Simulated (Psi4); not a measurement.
# C2H4N+ (SMILES C#[N+]C): wB97M-V/def2-SVPD

Aim: the vertical electron affinity of C2H4N+ at wB97M-V/def2-SVPD, from 2 runs. 

Program for the calculation: Psi4 1.11.

## Step 1: The structure to begin with

C2H4N+: 7 atoms, total charge +1, spin state singlet. As SMILES, `C#[N+]C`. The coordinates come from a GFN2-xTB relaxation.

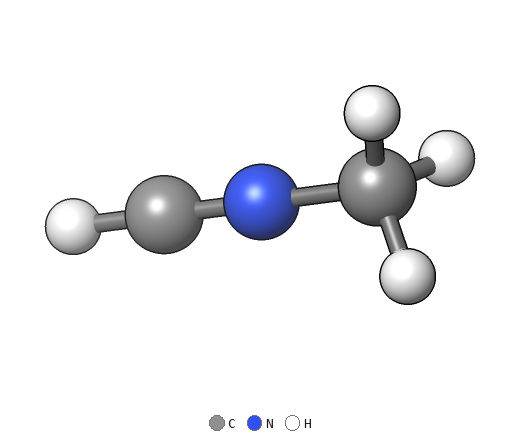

The structure, seen from a chosen angle (carbon grey, nitrogen blue, hydrogen white).

## Step 2: A single-point energy at wB97M-V/def2-SVPD

File c2h4n.in:

```
memory 1600 MB

molecule system {
  1 1
  C     -1.545330    -0.383050    -0.126710
  N     -0.441100    -0.109650    -0.036340
  C      0.871730     0.216860     0.071000
  H     -2.573580    -0.640950    -0.208920
  H      1.124160     0.984090    -0.667940
  H      1.075810     0.603240     1.074760
  H      1.488320    -0.670540    -0.105840
  symmetry c1
  no_reorient
  no_com
}

set globals {
  basis                def2-SVPD
  puream               true
  e_convergence        1e-09
  d_convergence        1e-08
  scf_type             pk
  dft_radial_points    99
  dft_spherical_points 590
}

E, wfn = energy('wb97m-v', return_wfn=True)
```

Launch:

```
$ psi4 c2h4n.in c2h4n.out -n 1
```

c2h4n.out:

```text
Psi4 1.11 release

   => Loading Basis Set <=

    Name: DEF2-SVPD
    Role: ORBITAL
    Keyword: BASIS

         ---------------------------------------------------------
                                   SCF
                              RKS Reference
                        1 Threads,   1525 MiB Core
         ---------------------------------------------------------

  ==> Geometry <==

    Molecular point group: c1
    Full point group: C1

    Geometry (in Angstrom), charge = 1, multiplicity = 1:

       Center              X                  Y                   Z               Mass
    ------------   -----------------  -----------------  -----------------  -----------------
         C           -1.545330000000    -0.383050000000    -0.126710000000    12.000000000000
         N           -0.441100000000    -0.109650000000    -0.036340000000    14.003074004430
         C            0.871730000000     0.216860000000     0.071000000000    12.000000000000
         H           -2.573580000000    -0.640950000000    -0.208920000000     1.007825032230
         H            1.124160000000     0.984090000000    -0.667940000000     1.007825032230
         H            1.075810000000     0.603240000000     1.074760000000     1.007825032230
         H            1.488320000000    -0.670540000000    -0.105840000000     1.007825032230

  Running in c1 symmetry.

  Rotational constants: A =      5.25046  B =      0.29634  C =      0.29633 [cm^-1]
  Rotational constants: A = 157404.79391  B =   8884.11080  C =   8883.89618 [MHz]
  Nuclear repulsion =   67.669487970168191

  Charge       = 1
  Multiplicity = 1
  Electrons    = 22
  Nalpha       = 11
  Nbeta        = 11

  ==> Algorithm <==

  SCF Algorithm Type is PK.
  DIIS enabled.
  MOM disabled.
  Fractional occupation disabled.
  Guess Type is SAD.
  Energy threshold   = 1.00e-09
  Density threshold  = 1.00e-08
  Integral threshold = 1.00e-12

  ==> Primary Basis <==

[... 58 lines left out ...]
    Weights Tolerance      =       1.00E-15
[... 52 lines left out ...]
                        Total Energy        Delta E     RMS |[F,P]|
[... 1 line left out ...]
   @RKS iter SAD:  -132.64670106824855   -1.32647e+02   0.00000e+00
   @RKS iter   1:  -132.83956636761084   -1.92865e-01   3.21864e-03 DIIS/ADIIS
   @RKS iter   2:  -132.85611478828591   -1.65484e-02   2.74216e-03 DIIS/ADIIS
   @RKS iter   3:  -132.88144622171737   -2.53314e-02   9.32596e-04 DIIS/ADIIS
   @RKS iter   4:  -132.88441641799616   -2.97020e-03   1.96436e-04 DIIS/ADIIS
   @RKS iter   5:  -132.88457116613975   -1.54748e-04   3.69135e-05 DIIS
   @RKS iter   6:  -132.88457855763511   -7.39150e-06   7.11600e-06 DIIS
   @RKS iter   7:  -132.88457887138694   -3.13752e-07   1.45584e-06 DIIS
   @RKS iter   8:  -132.88457888887623   -1.74893e-08   2.63691e-07 DIIS
   @RKS iter   9:  -132.88457888934886   -4.72625e-10   2.61308e-08 DIIS
   @RKS iter  10:  -132.88457888935662   -7.75913e-12   4.09084e-09 DIIS
  Energy and wave function converged.
[... 1 line left out ...]
  ==> Post-Iterations <==

   Electrons on quadrature grid:
      Ntotal   =   21.9999999264 ; deviation = -7.357e-08

    Orbital Energies [Eh]
    ---------------------

    Doubly Occupied:

       1A    -14.876353     2A    -10.724921     3A    -10.632951
       4A     -1.380824     5A     -1.158121     6A     -0.959430
       7A     -0.882843     8A     -0.837836     9A     -0.837803
      10A     -0.699661    11A     -0.699647

    Virtual:

      12A     -0.179950    13A     -0.179927    14A     -0.113647
      15A     -0.083562    16A     -0.057184    17A     -0.001801
      18A     -0.001748    19A      0.017609    20A      0.021593
[... 23 lines of this table left out ...]
      90A      3.071865    91A      3.204987    92A      3.901476

    Final Occupation by Irrep:
              A
    DOCC [    11 ]
    NA   [    11 ]
    NB   [    11 ]

  @RKS Final Energy:  -132.88457888935662

   => Energetics <=

    Nuclear Repulsion Energy =             67.6694879701681913
    One-Electron Energy =                -305.4609562216572272
    Two-Electron Energy =                 118.0872703025676458
    DFT Exchange-Correlation Energy =     -13.2701427365477969
    Empirical Dispersion Energy =           0.0000000000000000
    VV10 Nonlocal Energy =                  0.0897617961125863
    Total Energy =                       -132.8845788893566180

Computation Completed

Properties will be evaluated at   0.000000,   0.000000,   0.000000 [a0]

Properties computed using the SCF density matrix

 Multipole Moments:

 ------------------------------------------------------------------------------------
     Multipole            Electronic (a.u.)      Nuclear  (a.u.)        Total (a.u.)
 ------------------------------------------------------------------------------------

 L = 1.  Multiply by 2.5417464519 to convert [e a0] to [Debye]
 Dipole X            :         10.1792992          -11.3659279           -1.1866286
 Dipole Y            :          2.5188308           -2.8135187           -0.2946879
 Dipole Z            :          0.8416163           -0.9384002           -0.0967839
 Magnitude           :                                                    1.2264973

 ------------------------------------------------------------------------------------

	total time  =         87 seconds =       1.45 minutes

    Psi4 run time: 0:01:27.05
```

Run time: 89 s. Hardware: 1 thread of Intel Xeon Platinum 8488C (Sapphire Rapids), shared host; peak memory 0.92 GiB.

## Step 3: Doublet neutral C2H4N at the same level

File run.py:

```python
import psi4

psi4.set_memory('1600 MB')
psi4.set_num_threads(1)
psi4.set_output_file('psi4.out', False)

molecule = psi4.geometry("""
0 2
C     -2.92025047    -0.72385959    -0.23944720
N     -0.83355819    -0.20720847    -0.06867265
C      1.64733095     0.40980601     0.13417055
H     -4.86336136    -1.21121996    -0.39480158
H      2.12435452     1.85966058    -1.26222367
H      2.03298626     1.13995839     2.03100205
H      2.81251719    -1.26713696    -0.20000861
units bohr
symmetry c1
no_reorient
no_com
""")

psi4.set_options({
    'reference': 'uks',
    'puream': True,
    'e_convergence': 1e-09,
    'd_convergence': 1e-08,
    'scf_type': 'pk',
    'dft_radial_points': 99,
    'dft_spherical_points': 590,
    'maxiter': 200,
})

e, wfn = psi4.energy("wb97m-v/def2-SVPD", molecule=molecule, return_wfn=True)
print('E =', round(e, 9))
for k, v in sorted(psi4.core.scalar_variables().items()):
    print(f'{k:45s} {v:18.10f}')
```

Launch:

```
$ python run.py
```

psi4.out:

```text
Psi4 1.11 release

   => Loading Basis Set <=

    Name: DEF2-SVPD
    Role: ORBITAL
    Keyword: BASIS

         ---------------------------------------------------------
                                   SCF
                              UKS Reference
                        1 Threads,   1525 MiB Core
         ---------------------------------------------------------

  ==> Geometry <==

    Molecular point group: c1
    Full point group: C1

    Geometry (in Bohr), charge = 0, multiplicity = 2:

       Center              X                  Y                   Z               Mass
    ------------   -----------------  -----------------  -----------------  -----------------
         C           -2.920250470000    -0.723859590000    -0.239447200000    12.000000000000
         N           -0.833558190000    -0.207208470000    -0.068672650000    14.003074004430
         C            1.647330950000     0.409806010000     0.134170550000    12.000000000000
         H           -4.863361360000    -1.211219960000    -0.394801580000     1.007825032230
         H            2.124354520000     1.859660580000    -1.262223670000     1.007825032230
         H            2.032986260000     1.139958390000     2.031002050000     1.007825032230
         H            2.812517190000    -1.267136960000    -0.200008610000     1.007825032230

  Running in c1 symmetry.

  Rotational constants: A =      5.25046  B =      0.29634  C =      0.29633 [cm^-1]
  Rotational constants: A = 157404.79370  B =   8884.11083  C =   8883.89621 [MHz]
  Nuclear repulsion =   67.669488032865672

  Charge       = 0
  Multiplicity = 2
  Electrons    = 23
  Nalpha       = 12
  Nbeta        = 11

  ==> Algorithm <==

  SCF Algorithm Type is PK.
  DIIS enabled.
  MOM disabled.
  Fractional occupation disabled.
  Guess Type is SAD.
  Energy threshold   = 1.00e-09
  Density threshold  = 1.00e-08
  Integral threshold = 1.00e-12

  ==> Primary Basis <==

[... 111 lines left out ...]
                        Total Energy        Delta E     RMS |[F,P]|
[... 2 lines left out ...]
   @UKS iter   1:  -132.94493939394650   -2.98239e-01   4.78555e-03 ADIIS/DIIS
[... 1 line left out ...]
   @UKS iter   3:  -133.04837426852731   -5.08709e-02   8.57488e-04 ADIIS/DIIS
[... 1 line left out ...]
   @UKS iter   5:  -133.05111373437018   -2.00444e-04   3.81548e-05 DIIS
[... 1 line left out ...]
   @UKS iter   7:  -133.05113112034431   -3.11104e-06   6.26741e-06 DIIS
[... 1 line left out ...]
   @UKS iter   9:  -133.05113181996171   -5.79273e-08   5.31862e-07 DIIS
[... 2 lines left out ...]
   @UKS iter  36:  -133.05113233332241   -1.48839e-07   8.48688e-08 DIIS
[... 1 line left out ...]
   @UKS iter  38:  -133.05113235212264   -8.96715e-08   3.40605e-06 DIIS
[... 1 line left out ...]
   @UKS iter  40:  -133.05113245706931   -7.15289e-09   4.72471e-07 DIIS
[... 1 line left out ...]
   @UKS iter  42:  -133.05113245912531   -6.71037e-11   2.54418e-08 DIIS
[... 1 line left out ...]
   @UKS iter  44:  -133.05113245913117   -3.35376e-12   6.39960e-09 DIIS
[... 9 lines left out ...]
   @Spin Contamination Metric:   2.275684864E-03
[... 1 line left out ...]
   @S^2 Observed:                7.522756849E-01
[... 1 line left out ...]
   @S   Observed:                5.000000000E-01
[... 19 lines left out ...]
    Beta Occupied:

       1A    -14.521961     2A    -10.406207     3A    -10.370599
       4A     -1.060942     5A     -0.874712     6A     -0.656382
       7A     -0.614573     8A     -0.572525     9A     -0.562490
      10A     -0.426285    11A     -0.408943

    Beta Virtual:

      12A      0.059095    13A      0.092185    14A      0.101594
      15A      0.113785    16A      0.143540    17A      0.175977
      18A      0.180070    19A      0.203561    20A      0.204938
[... 23 lines of this table left out ...]
      90A      3.388407    91A      3.543162    92A      4.234501

    Final Occupation by Irrep:
              A
    DOCC [    11 ]
    SOCC [     1 ]
    NA   [    12 ]
    NB   [    11 ]

  @UKS Final Energy:  -133.05113245913117

   => Energetics <=

    Nuclear Repulsion Energy =             67.6694880328656723
    One-Electron Energy =                -311.8447633401366375
    Two-Electron Energy =                 124.4689988707982877
    DFT Exchange-Correlation Energy =     -13.4374015407731076
    Empirical Dispersion Energy =           0.0000000000000000
    VV10 Nonlocal Energy =                  0.0925455181146150
    Total Energy =                       -133.0511324591311677

  UHF NO Occupations:
  HONO-2 :   10  A 1.9997139
  HONO-1 :   11  A 1.9994697
  HONO-0 :   12  A 1.0000000
  LUNO+0 :   13  A 0.0005303
  LUNO+1 :   14  A 0.0002861
  LUNO+2 :   15  A 0.0001187
  LUNO+3 :   16  A 0.0001082

Computation Completed

Properties will be evaluated at   0.000000,   0.000000,   0.000000 [a0]

Properties computed using the SCF density matrix

 Multipole Moments:

 ------------------------------------------------------------------------------------
     Multipole            Electronic (a.u.)      Nuclear  (a.u.)        Total (a.u.)
 ------------------------------------------------------------------------------------

 L = 1.  Multiply by 2.5417464519 to convert [e a0] to [Debye]
 Dipole X            :         11.7262508          -11.3659278            0.3603230
 Dipole Y            :          2.8490772           -2.8135187            0.0355585
 Dipole Z            :          1.0004229           -0.9384003            0.0620226
 Magnitude           :                                                    0.3673470

 ------------------------------------------------------------------------------------

	total time  =        398 seconds =       6.63 minutes
```

Standard output:

```text
E = -133.051132459
CURRENT ENERGY                                   -133.0511324591
CURRENT REFERENCE ENERGY                         -133.0511324591
DD SOLVATION ENERGY                                 0.0000000000
DFT FUNCTIONAL TOTAL ENERGY                      -133.0511324591
DFT TOTAL ENERGY                                 -133.0511324591
DFT VV10 ENERGY                                     0.0925455181
DFT XC ENERGY                                     -13.4374015408
GRID ELECTRONS ALPHA                               11.9999999341
GRID ELECTRONS BETA                                10.9999999478
GRID ELECTRONS TOTAL                               22.9999998819
NUCLEAR REPULSION ENERGY                           67.6694880329
ONE-ELECTRON ENERGY                              -311.8447633401
PCM POLARIZATION ENERGY                             0.0000000000
PE ENERGY                                           0.0000000000
SCF ITERATION ENERGY                             -133.0511324591
SCF ITERATIONS                                     44.0000000000
SCF TOTAL ENERGY                                 -133.0511324591
TWO-ELECTRON ENERGY                               124.4689988708
XC GRID RADIAL POINTS                              99.0000000000
XC GRID SPHERICAL POINTS                          590.0000000000
XC GRID TOTAL POINTS                           391451.0000000000
```

Run time: 6.7 min. Hardware: 1 thread of Intel Xeon Platinum 8488C (Sapphire Rapids), shared host; peak memory 0.94 GiB.

## Step 4: What came out

At wB97M-V/def2-SVPD:

| quantity | value |
| --- | --- |
| singlet C2H4N+: total energy | -132.88458 Eh |
| singlet C2H4N+: HOMO energy | -19.04 eV |
| singlet C2H4N+: LUMO energy | -4.90 eV |
| singlet C2H4N+: HOMO–LUMO gap | 14.14 eV |
| doublet neutral C2H4N: total energy | -133.05113 Eh |
| doublet neutral C2H4N: dipole moment | 0.93 D |
| doublet neutral C2H4N: HOMO energy (highest over α and β) | -4.21 eV |
| doublet neutral C2H4N: LUMO energy (lowest over α and β) | 1.61 eV |
| doublet neutral C2H4N: ⟨S²⟩ | 0.752 |
| vertical electron affinity (to the doublet neutral) | 4.532 eV |

At fixed nuclei the extra electron is bound by 4.53 eV (437 kJ/mol).
